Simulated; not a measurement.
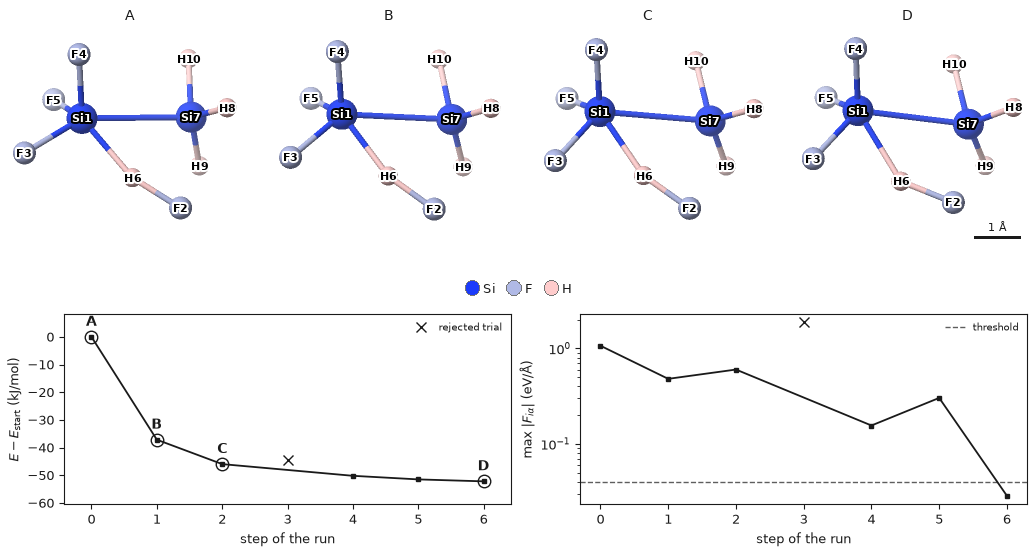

Frames of a constrained relaxation of Si₂H₄F₄, marked on the history of the run. Style: ball-and-stick. Shown at a tilt.

The reaction that was planned forms Si1–Si7, F2–H6 and breaks Si1–F2, H6–Si7 (atoms numbered from 1 in input order).

Theory: RKS PBE0-D4/def2-SVP.

The input:
```yaml
crystal:
  periodic: [false, false, false]
  atoms:
    - {symbol: Si, position_ang: [-0.731800, -0.959800, -0.058500]}
    - {symbol: F, position_ang: [2.142800, -0.287100, -0.276100]}
    - {symbol: F, position_ang: [-0.696300, -2.525500, -0.400700]}
    - {symbol: F, position_ang: [-1.470800, -0.983400, 1.356600]}
    - {symbol: F, position_ang: [-1.924800, -0.492100, -1.011200]}
    - {symbol: H, position_ang: [1.009800, -0.807700, -0.229900]}
    - {symbol: Si, position_ang: [0.404500, 1.236900, 0.118800]}
    - {symbol: H, position_ang: [1.178900, 1.220500, 1.343800]}
    - {symbol: H, position_ang: [0.902600, 1.567400, -1.201800]}
    - {symbol: H, position_ang: [-0.814800, 2.030800, 0.358900]}
basis:
  gaussian: {orbitals: def2-SVP}
hamiltonian: {xc: pbe0, dispersion: d4}
relax: {f_tol: 0.04, max_steps: 150, escape_saddle: false, constraints: [{distance: [0, 6]}, {distance: [1, 5]}, {distance: [0, 1]}, {distance: [5, 6]}]}
```

Launched with:
```bash
dft run in.yaml --threads 8 --pin off --events-out ev --progress --plain --max-ram 19148MiB
```

**What happens along the run?**

The energy falls by 52.2 kJ/mol in 5 accepted moves (6 points after the start). The largest force component left free by the constraints goes from 1.1 to 0.029 eV/Å. The line search rejected the trial step at point 3 of the run, counted from 0. The atom that moves furthest after the best rigid fit is H10 (0.32 Å). By element the largest moves are H 0.32 Å, F 0.29 Å, Si 0.19 Å. Near-neighbour distances that change, for instance: F2–Si7 2.345 → 2.076 Å, Si1–H6 1.757 → 1.865 Å, Si7–H10 1.475 → 1.516 Å, Si7–H8 1.449 → 1.481 Å. Bond angles that change, for instance: F3–Si1–Si7 150.5° → 127.0°, Si1–Si7–H10 96.3° → 77.4°, Si1–Si7–H8 107.2° → 118.4°. From step 0 to 1: H10 moves most (0.20 Å), energy −37.1 kJ/mol. From step 1 to 2: F3 moves most (0.15 Å), energy −8.82 kJ/mol. From step 2 to 6: F2 moves most (0.17 Å), energy −6.23 kJ/mol.

A run of the PBE0-D4/def2-SVP calculation behind this (10 atoms in its input) took 8.5 s (wall time) on 8 threads of Arm Neoverse V1. The host was shared, so the time is rough. The program was a development build.
